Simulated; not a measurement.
Molecular dynamics, with input and output: C2H8FNSi (part 4 of 5)

C2H8FNSi; UKS PBE0-D4/STO-3G. It belongs to a series of runs on one base structure; here: dynamics from the start.

Geometry of the input (Å):
```
N  0.8413  0.8029  2.0066
C  0.3880  -0.1983  0.9632
F  1.4847  -1.0011  0.6357
C  -0.2153  0.4428  -0.3364
Si -0.6073  -0.8255  -1.6641
H  -0.0447  1.2971  2.2999
H  1.3518  1.5543  1.4657
H  -0.4019  -0.8177  1.4597
H  0.4977  1.1829  -0.7242
H  -1.1263  0.9873  -0.0565
H  -1.3004  -0.1813  -2.7543
H  -1.4537  -1.8568  -1.1138
H  0.6065  -1.4215  -2.1663
```

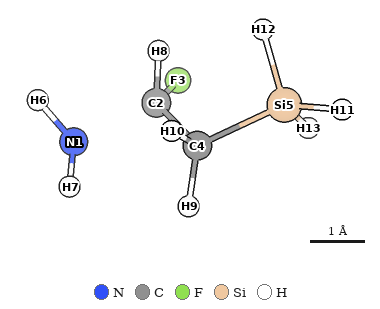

The geometry at step 123 of the log (ball-and-stick view, seen at a tilt; atoms are numbered from 1 in the order of the input).

Trajectory as extended XYZ, continued:
```
13
Properties=species:S:1:pos:R:3:forces:R:3 step=86 time_fs=43.0 energy=-14100.74387 temperature=2354.2
N     1.0935    0.7411    2.1278   -0.6109  -0.7320  -4.3379
C     0.4063   -0.1261    0.7872    2.0351  -2.1385   2.4444
F     1.3045   -1.2569    0.4308   -1.6411   3.2592   0.6343
C    -0.2247    0.6782   -0.4087   -3.4451   0.8911   4.0524
Si   -0.8838   -0.6482   -1.5470    2.3019   1.5997  -1.2482
H     0.2359    0.8607    2.7037   -1.2630  -0.4470   0.9277
H     1.0644    1.7514    1.7304    0.5642  -0.7129  -0.1076
H    -0.5115   -0.6669    1.2224    1.0683   0.6267   0.0307
H     0.2874    1.5202   -0.7989    1.5612   0.8034  -0.8029
H    -1.0604    1.1779    0.2829    1.4105  -0.9506  -2.4523
H    -1.3848   -0.3314   -2.8281   -1.6552   0.9607  -0.2800
H    -1.8300   -1.2400   -0.6652   -0.0142  -1.4285  -0.1169
H     0.4055   -0.9299   -2.2043   -0.3118  -1.7312   1.2564
13
Properties=species:S:1:pos:R:3:forces:R:3 step=90 time_fs=45.0 energy=-14100.44441 temperature=2795.5
N     1.1036    0.7663    2.1172    1.2751  -3.5129  -4.9624
C     0.4217   -0.1642    0.7622    0.6773  -1.3235   3.3809
F     1.2930   -1.2758    0.4332   -0.9221   2.7420   0.2065
C    -0.2359    0.6831   -0.3996   -2.5209   1.4468   3.7742
Si   -0.8778   -0.6269   -1.5549    0.2298   1.1718  -0.0947
H     0.2901    0.8018    2.6935   -3.0383  -0.3375   2.2822
H     1.0437    1.7322    1.7531    0.2602   1.3599  -1.0136
H    -0.5198   -0.7282    1.1991    1.6737   1.1812  -0.0971
H     0.3030    1.5581   -0.7442    0.8776  -0.0523  -0.5490
H    -1.0688    1.1490    0.3109    1.4221  -0.8331  -2.3855
H    -1.4024   -0.3265   -2.8282   -1.7191   0.9965  -0.3291
H    -1.8634   -1.2552   -0.6426    1.0420  -0.7713  -1.0095
H     0.3738   -0.8578   -2.2080    0.7425  -2.0675   0.7973
13
Properties=species:S:1:pos:R:3:forces:R:3 step=94 time_fs=47.0 energy=-14100.04403 temperature=2572.1
N     1.1163    0.7872    2.0937    2.1824  -5.5044  -4.6733
C     0.4518   -0.2111    0.7492   -1.3506   0.8016   3.5357
F     1.2756   -1.2944    0.4332    0.3236   1.6083  -0.2318
C    -0.2333    0.6902   -0.3937   -1.8112   1.4417   3.6242
Si   -0.8669   -0.5989   -1.5711   -1.5145   0.8062   1.0766
H     0.3399    0.7555    2.6980   -3.4686  -0.5063   2.8030
H     1.0309    1.7334    1.7740   -0.1647   2.8720  -1.7356
H    -0.5252   -0.7647    1.1650    2.0021   1.3553   0.0641
H     0.3018    1.6014   -0.6922    0.6371  -0.5804  -0.5382
H    -1.0666    1.1280    0.3121    1.3102  -0.8050  -2.0177
H    -1.4363   -0.2966   -2.8221   -1.7062   0.9784  -0.3602
H    -1.8783   -1.2777   -0.6159    1.8784  -0.1686  -1.7759
H     0.3528   -0.7815   -2.2234    1.6819  -2.2988   0.2292
13
Properties=species:S:1:pos:R:3:forces:R:3 step=97 time_fs=48.5 energy=-14099.90674 temperature=2914.5
N     1.1329    0.7960    2.0705    1.4021  -6.1454  -3.5481
C     0.4663   -0.2479    0.7463   -2.2920   2.7638   3.2341
F     1.2656   -1.3082    0.4351    1.2465   0.6172  -0.5352
C    -0.2226    0.6961   -0.3911   -1.4279   1.4247   3.3467
Si   -0.8670   -0.5751   -1.5883   -1.7399   0.4617   2.0026
H     0.3737    0.7140    2.7232   -2.2752  -0.4869   2.0261
H     1.0165    1.7460    1.7876   -0.5337   3.0811  -1.8672
H    -0.5191   -0.7809    1.1352    1.7762   1.2128   0.3736
H     0.3035    1.6378   -0.6552    0.5448  -1.0616  -0.5556
H    -1.0557    1.1230    0.2999    1.1095  -0.8241  -1.6236
H    -1.4709   -0.2689   -2.8082   -1.7874   1.0238  -0.6638
H    -1.8780   -1.2965   -0.5938    2.2394   0.2222  -2.2192
H     0.3494   -0.7462   -2.2411    1.7375  -2.2891   0.0296
13
Properties=species:S:1:pos:R:3:forces:R:3 step=101 time_fs=50.5 energy=-14099.89779 temperature=2563.7
N     1.1583    0.7981    2.0339    0.0006  -4.6074  -2.4430
C     0.4666   -0.2721    0.7480   -2.1955   3.9305   2.3508
F     1.2459   -1.3315    0.4303    1.7565   0.2141  -0.6187
C    -0.2089    0.7037   -0.3848   -0.8545   2.0603   2.7472
Si   -0.8794   -0.5440   -1.6048   -1.2340   0.1803   2.5602
H     0.4228    0.6688    2.7571   -0.7843  -0.3256   0.8380
H     0.9932    1.7943    1.8048   -0.5981   1.0288  -1.3976
H    -0.5127   -0.7938    1.0813    1.1260   0.9820   0.9824
H     0.3128    1.6995   -0.6074    0.1017  -2.1664  -0.4744
H    -1.0459    1.1052    0.2844    0.7516  -0.6372  -1.1131
H    -1.5235   -0.2326   -2.7926   -1.7908   1.0456  -0.8810
H    -1.8671   -1.3096   -0.5791    2.3458   0.5145  -2.4802
H     0.3509   -0.7076   -2.2519    1.3751  -2.2195  -0.0706
13
Properties=species:S:1:pos:R:3:forces:R:3 step=104 time_fs=52.0 energy=-14099.84353 temperature=2927.2
N     1.1823    0.7885    2.0081   -1.2222  -2.4860  -1.7504
C     0.4594   -0.2793    0.7487   -1.3478   4.2532   1.7313
F     1.2312   -1.3463    0.4344    1.9214   0.1576  -0.6662
C    -0.2036    0.7054   -0.3753   -0.4453   2.8828   2.3639
Si   -0.8891   -0.5164   -1.6101   -0.9620  -0.0287   2.4810
H     0.4577    0.6350    2.7831    0.1663  -0.0364  -0.1593
H     0.9831    1.8434    1.7994   -0.3508  -1.4107  -0.8166
H    -0.5011   -0.7947    1.0403    0.2482   0.6575   1.5099
H     0.3140    1.7409   -0.5831   -0.2075  -2.9530  -0.3683
H    -1.0353    1.0905    0.2914    0.4746  -0.4753  -0.8832
H    -1.5814   -0.2060   -2.7756   -1.5697   1.0013  -0.7805
H    -1.8610   -1.2985   -0.5714    2.3499   0.5739  -2.5490
H     0.3584   -0.6734   -2.2516    0.9449  -2.1363  -0.1126
13
Properties=species:S:1:pos:R:3:forces:R:3 step=108 time_fs=54.0 energy=-14099.53028 temperature=2160.7
N     1.2109    0.7798    1.9828   -2.6252  -1.3396  -0.5024
C     0.4547   -0.2943    0.7365   -0.7375   5.4099   1.8006
F     1.2202   -1.3494    0.4420    2.6398  -0.6156  -1.0494
C    -0.1983    0.7100   -0.3532   -0.3900   3.1880   1.5086
Si   -0.9045   -0.4742   -1.6136   -0.8446  -0.2791   2.3056
H     0.4878    0.5801    2.8328    1.4069   0.6417  -1.8196
H     0.9755    1.8882    1.7702   -0.2049  -3.1676  -0.1806
H    -0.4791   -0.7972    1.0032   -0.9881   0.1604   2.0072
H     0.3123    1.7623   -0.5599   -0.2912  -3.2304  -0.2546
H    -1.0409    1.0773    0.2885    0.3360  -0.3065  -0.4458
H    -1.6561   -0.1658   -2.7578   -1.1628   0.9127  -0.4999
H    -1.8586   -1.2812   -0.5626    2.3574   0.6749  -2.6435
H     0.3644   -0.6324   -2.2376    0.5043  -2.0488  -0.2261
13
Properties=species:S:1:pos:R:3:forces:R:3 step=112 time_fs=56.0 energy=-14099.37498 temperature=2488.9
N     1.2375    0.7689    1.9717   -3.2639  -0.8128  -0.3453
C     0.4460   -0.3011    0.7227    0.3649   6.9244   2.0070
F     1.2243   -1.3277    0.4552    3.4258  -1.6023  -1.5347
C    -0.2052    0.7231   -0.3326    0.1488   3.0710   0.8198
Si   -0.9133   -0.4208   -1.6104   -0.9722  -0.9031   1.7506
H     0.5257    0.5319    2.8588    1.7042   1.0604  -2.3965
H     0.9696    1.9032    1.7437   -0.0403  -3.8931   0.3115
H    -0.4501   -0.7922    0.9782   -2.6804  -0.6312   2.5323
H     0.3134    1.7640   -0.5437   -0.3218  -3.0767  -0.1718
H    -1.0436    1.0745    0.2912   -0.0500  -0.0544   0.0396
H    -1.7282   -0.1286   -2.7339   -0.6988   0.8681  -0.2262
H    -1.8474   -1.2723   -0.5794    2.3239   0.8363  -2.5639
H     0.3655   -0.6309   -2.2258    0.0596  -1.7867  -0.2222
13
Properties=species:S:1:pos:R:3:forces:R:3 step=115 time_fs=57.5 energy=-14099.45118 temperature=2388.5
N     1.2541    0.7569    1.9523   -3.3713  -0.5091  -0.2842
C     0.4458   -0.2929    0.7143    1.0013   7.4477   2.1361
F     1.2330   -1.3052    0.4527    3.8189  -2.0085  -1.8358
C    -0.2217    0.7297   -0.3142    1.2565   3.3904   0.2041
Si   -0.9139   -0.3762   -1.6049   -1.3993  -1.5913   1.4387
H     0.5632    0.5097    2.8528    1.6468   1.0819  -2.4076
H     0.9740    1.8992    1.7405    0.0557  -4.0421   0.3374
H    -0.4216   -0.7899    0.9736   -3.6784  -1.1195   2.8820
H     0.3219    1.7622   -0.5292   -0.5744  -3.1048  -0.0731
H    -1.0460    1.0739    0.2965   -0.6100   0.2210   0.5425
H    -1.7808   -0.1180   -2.7020   -0.4569   0.9605  -0.2536
H    -1.8388   -1.2514   -0.6026    2.2880   0.8555  -2.3787
H     0.3565   -0.6421   -2.2095    0.0231  -1.5816  -0.3080
13
Properties=species:S:1:pos:R:3:forces:R:3 step=119 time_fs=59.5 energy=-14100.14181 temperature=2807.5
N     1.2521    0.7442    1.9319   -3.0600  -0.7073  -0.6609
C     0.4424   -0.2534    0.7018    1.9579   5.3268   2.5178
F     1.2615   -1.2826    0.4338    2.7015  -0.6333  -1.6857
C    -0.2445    0.7449   -0.2997    1.8801   3.9281   0.2188
Si   -0.9112   -0.3321   -1.5870   -2.1584  -2.0537   0.5698
H     0.5989    0.4913    2.8303    1.2843   0.9453  -2.0346
H     0.9698    1.8562    1.7341    0.0256  -3.4051   0.2799
H    -0.3980   -0.7957    0.9762   -3.4349  -1.0546   2.7981
H     0.3281    1.7561   -0.5042   -0.7724  -2.8538  -0.1439
H    -1.0724    1.0920    0.2933   -0.7306   0.3098   0.7645
H    -1.8303   -0.1028   -2.6561   -0.1547   1.0719  -0.2567
H    -1.8161   -1.2235   -0.6577    2.0451   0.6344  -1.7765
H     0.3339   -0.6493   -2.1742    0.4165  -1.5086  -0.5906
13
Properties=species:S:1:pos:R:3:forces:R:3 step=123 time_fs=61.5 energy=-14100.90382 temperature=3023.8
N     1.2527    0.7284    1.9115   -2.4914  -1.0973  -0.9329
C     0.4621   -0.1968    0.6883    0.6860   2.3402   3.7052
F     1.2937   -1.2493    0.4145    2.0236   0.2568  -1.6918
C    -0.2608    0.7744   -0.2756    2.3377   3.4066  -0.5510
Si   -0.9113   -0.2931   -1.5688   -1.6609  -2.0143  -0.2342
H     0.6392    0.4695    2.8091    0.9348   0.7931  -1.6909
H     0.9867    1.8047    1.7294   -0.1251  -2.3777   0.1931
H    -0.3901   -0.7976    0.9741   -1.6642   0.0140   2.1974
H     0.3298    1.7387   -0.4876   -0.7151  -1.9571  -0.2584
H    -1.0974    1.1094    0.2869   -1.0420   0.5656   1.2246
H    -1.8656   -0.0799   -2.6029   -0.1182   1.2384  -0.4896
H    -1.7744   -1.1968   -0.7248    1.4900   0.1110  -0.8851
H     0.3200   -0.6602   -2.1584    0.3448  -1.2791  -0.5863
13
Properties=species:S:1:pos:R:3:forces:R:3 step=126 time_fs=63.0 energy=-14101.21282 temperature=2976.1
N     1.2495    0.7148    1.9069   -1.9421  -1.4145  -1.3592
C     0.4779   -0.1558    0.6827    0.1607   0.0601   4.3470
F     1.3199   -1.2308    0.3928    1.3979   1.0665  -1.5703
C    -0.2600    0.8063   -0.2513    2.0731   1.7190  -1.4397
Si   -0.9109   -0.2634   -1.5547   -0.7999  -1.5600  -0.8554
H     0.6637    0.4504    2.7982    0.5970   0.7015  -1.3153
H     1.0019    1.7670    1.7207   -0.2453  -1.5675   0.2588
H    -0.3843   -0.8037    0.9670   -0.5807   0.7605   1.7919
H     0.3141    1.7217   -0.4746   -0.0791  -0.4845  -0.4519
H    -1.1162    1.1040    0.2694   -1.5631   0.9503   1.8076
H    -1.8845   -0.0620   -2.5686   -0.1217   1.3748  -0.6320
H    -1.7399   -1.1675   -0.7724    0.8850  -0.5221  -0.0632
H     0.3078   -0.6701   -2.1552    0.2183  -1.0839  -0.5182
13
Properties=species:S:1:pos:R:3:forces:R:3 step=130 time_fs=65.0 energy=-14101.01693 temperature=2860.1
N     1.2429    0.6844    1.9059   -1.1247  -1.5564  -2.3250
C     0.4905   -0.1141    0.6723   -0.0216  -2.8166   5.1112
F     1.3573   -1.2242    0.3624    0.2459   2.2607  -1.2777
C    -0.2596    0.8443   -0.2190    1.5933  -1.4445  -2.4695
Si   -0.9112   -0.2253   -1.5382    0.7262  -0.9829  -2.1375
H     0.6851    0.4208    2.7747   -0.0470   0.3563  -0.3777
H     1.0106    1.7095    1.7190   -0.2864  -0.4881   0.3022
H    -0.3900   -0.8065    0.9657    0.6373   1.4389   1.2576
H     0.2999    1.6796   -0.4619    1.3493   2.3558  -1.0189
H    -1.1379    1.0955    0.2303   -2.6856   1.5445   2.7365
H    -1.9195   -0.0506   -2.5264    0.0175   1.5805  -0.7475
H    -1.7094   -1.1201   -0.8335   -0.0257  -1.6200   1.1527
H     0.3050   -0.6975   -2.1567   -0.3786  -0.6283  -0.2064
13
Properties=species:S:1:pos:R:3:forces:R:3 step=133 time_fs=66.5 energy=-14100.53976 temperature=2729.9
N     1.2345    0.6643    1.8997   -0.2202  -1.8049  -3.4508
C     0.4969   -0.0939    0.6653   -0.2847  -4.2670   5.4588
F     1.3827   -1.2203    0.3414   -0.4650   2.8285  -1.0881
C    -0.2656    0.8615   -0.2051    0.7054  -3.9206  -2.3217
Si   -0.9083   -0.2035   -1.5307    1.3909  -0.5612  -3.3174
H     0.7022    0.3957    2.7429   -0.7736  -0.0046   0.8264
H     1.0169    1.6671    1.7115   -0.3734   0.5316   0.3079
H    -0.4040   -0.8007    0.9700    1.3840   1.6757   0.9397
H     0.2947    1.6320   -0.4615    2.8844   4.8847  -1.7673
H    -1.1561    1.1021    0.2012   -3.1406   1.7937   3.0719
H    -1.9526   -0.0355   -2.5014    0.3229   1.6468  -0.6141
H    -1.6868   -1.0878   -0.8670   -0.7217  -2.5080   1.9479
H     0.2991   -0.7212   -2.1701   -0.7086  -0.2947   0.0068
13
Properties=species:S:1:pos:R:3:forces:R:3 step=137 time_fs=68.5 energy=-14099.78243 temperature=2086.7
N     1.2182    0.6412    1.8820    0.8007  -2.2106  -4.2766
C     0.5078   -0.0833    0.6600   -0.6929  -5.2252   5.3182
F     1.4161   -1.2075    0.2985   -1.0755   3.1973  -0.7872
C    -0.2615    0.8800   -0.1936   -2.6124  -7.0664  -0.7409
Si   -0.8997   -0.1762   -1.5225    1.9645  -0.0710  -4.9410
H     0.7238    0.3609    2.7093   -1.4056  -0.4256   2.0654
H     1.0211    1.6230    1.7041   -0.4961   1.7416   0.2316
H    -0.4142   -0.8042    0.9744    2.0468   1.8428   0.5995
H     0.2921    1.5831   -0.4624    5.3174   8.2715  -2.9733
H    -1.1905    1.1039    0.1801   -2.0798   1.6885   2.6863
H    -1.9992   -0.0114   -2.4720    0.8877   1.7276  -0.3595
H    -1.6701   -1.0495   -0.9170   -1.5528  -3.6201   2.8950
H     0.2915   -0.7569   -2.1933   -1.1020   0.1495   0.2825
13
Properties=species:S:1:pos:R:3:forces:R:3 step=141 time_fs=70.5 energy=-14099.61988 temperature=2416.8
N     1.2084    0.6240    1.8545    0.7232  -2.8506  -2.5681
C     0.5202   -0.0766    0.6618   -1.1377  -5.2895   4.4790
F     1.4438   -1.1706    0.2623   -1.2384   2.9935  -0.6290
C    -0.2442    0.8915   -0.1991   -6.3752  -8.0779   1.1880
Si   -0.8896   -0.1449   -1.5311    2.0259  -0.4366  -5.5946
H     0.7460    0.3191    2.7116   -0.7489  -0.2237   1.1607
H     1.0023    1.5908    1.7090   -0.6292   2.7241   0.1407
H    -0.4051   -0.7931    0.9836    2.1579   1.7102   0.3864
H     0.3035    1.5659   -0.4844    6.4644   9.8193  -3.5753
H    -1.2496    1.0981    0.1541    0.6166   1.3067   1.7407
H    -2.0308    0.0239   -2.4590    1.2662   1.7223  -0.1991
H    -1.6523   -1.0214   -0.9392   -1.7696  -3.8829   3.1204
H     0.2907   -0.7867   -2.2033   -1.3552   0.4850   0.3500
13
Properties=species:S:1:pos:R:3:forces:R:3 step=144 time_fs=72.0 energy=-14100.07836 temperature=3417.8
N     1.2156    0.6134    1.8268    0.5166  -3.7471  -0.2643
C     0.5304   -0.0824    0.6702   -1.4543  -4.2842   3.3479
F     1.4601   -1.1319    0.2382   -1.1130   2.4542  -0.6429
C    -0.2447    0.8893   -0.2032   -5.6345  -5.7921   1.1601
Si   -0.8773   -0.1321   -1.5429    1.6529  -0.7359  -5.5884
H     0.7777    0.2868    2.7254    0.0587   0.1618  -0.2361
H     0.9945    1.5676    1.7248   -0.8509   3.6273  -0.0231
H    -0.3812   -0.7691    0.9970    1.7759   1.1520   0.4547
H     0.3239    1.5734   -0.5211    4.7430   7.6771  -2.6523
H    -1.2940    1.0926    0.1436    1.9523   1.1379   1.3010
H    -2.0594    0.0675   -2.4331    1.5733   1.5839  -0.1559
H    -1.6344   -1.0107   -0.9462   -1.7851  -3.9112   3.0734
H     0.2989   -0.8150   -2.1926   -1.4347   0.6763   0.2258
13
Properties=species:S:1:pos:R:3:forces:R:3 step=148 time_fs=74.0 energy=-14100.64711 temperature=3427.1
N     1.2230    0.5926    1.7860    0.3615  -3.4144   3.1817
C     0.5506   -0.1166    0.6883   -2.3212  -2.0669   1.1897
F     1.4896   -1.0883    0.2115   -0.8393   1.4764  -0.7126
C    -0.2621    0.8640   -0.2061   -1.7162  -1.0010  -0.0720
Si   -0.8638   -0.1179   -1.5681    0.8722  -1.3241  -4.9998
H     0.8158    0.2485    2.7567    0.9519   0.6803  -2.2286
H     0.9882    1.5532    1.7464   -0.8739   3.2514  -0.2102
H    -0.3588   -0.7366    1.0011    1.1418  -0.0747   0.8438
H     0.3629    1.5999   -0.5767    0.9982   3.0880  -0.3190
H    -1.3311    1.0836    0.1501    2.6561   0.9261   1.0174
H    -2.0982    0.1304   -2.3783    1.7892   1.4212  -0.3737
H    -1.6179   -1.0026   -0.9585   -1.6108  -3.7809   2.7916
H     0.3116   -0.8443   -2.1631   -1.4095   0.8188  -0.1083
13
Properties=species:S:1:pos:R:3:forces:R:3 step=151 time_fs=75.5 energy=-14100.52131 temperature=3432.5
N     1.2365    0.5714    1.7616    0.3661  -2.4481   5.4241
C     0.5623   -0.1423    0.7079   -2.3228  -0.6646  -0.9252
F     1.5124   -1.0650    0.1863   -0.8668   1.0315  -0.6185
C    -0.2843    0.8442   -0.2175    1.1215   1.5137  -0.2661
Si   -0.8563   -0.1116   -1.5895    0.2455  -1.7534  -4.6822
H     0.8440    0.2260    2.7881    1.3508   0.9139  -3.4240
H     0.9920    1.5423    1.7583   -0.7482   2.5599  -0.3399
H    -0.3310   -0.7194    1.0067    0.2190  -1.1196   1.2575
H     0.3974    1.6263   -0.6154   -1.0943   0.5816   1.0049
H    -1.3426    1.0811    0.1598    2.6236   0.8479   0.8747
H    -2.1353    0.1822   -2.3324    2.0552   1.2446  -0.5135
H    -1.6114   -1.0042   -0.9759   -1.4577  -3.6587   2.5562
H     0.3332   -0.8638   -2.1329   -1.4918   0.9513  -0.3479
13
Properties=species:S:1:pos:R:3:forces:R:3 step=155 time_fs=77.5 energy=-14100.05406 temperature=2670.4
N     1.2499    0.5414    1.7500    0.4209  -0.3907   7.2099
C     0.5796   -0.1679    0.7336   -2.0558   0.2357  -3.4256
F     1.5502   -1.0302    0.1472   -1.1232   0.7148  -0.3142
C    -0.2975    0.8206   -0.2373    3.2342   3.2545   0.3232
Si   -0.8514   -0.1051   -1.6158   -0.3544  -2.1663  -4.3585
H     0.8682    0.1959    2.8205    1.5056   1.1403  -4.1841
H     1.0069    1.5413    1.7558   -0.3632   0.9968  -0.3316
H    -0.3019   -0.7112    1.0173   -0.6587  -2.0882   1.5480
H     0.4382    1.6585   -0.6508   -2.4909  -1.1554   1.8211
H    -1.3329    1.0725    0.1767    2.4054   0.8374   0.6967
H    -2.1781    0.2498   -2.2840    2.4032   0.9446  -0.5697
H    -1.5918   -1.0201   -0.9955   -1.2949  -3.4199   2.2177
H     0.3638   -0.8751   -2.0982   -1.6282   1.0966  -0.6328
```

Timing: the PBE0-D4/STO-3G dynamics run behind this (13 atoms in its input) took 13 min of wall time on one thread of Arm Neoverse V1. Launch command: `dft run input.yaml --threads 1 --pin off --max-ram 2048MiB --backend cpu --events-out ev --progress --plain --runs-dir out`. The host was shared, and the program was a development build.
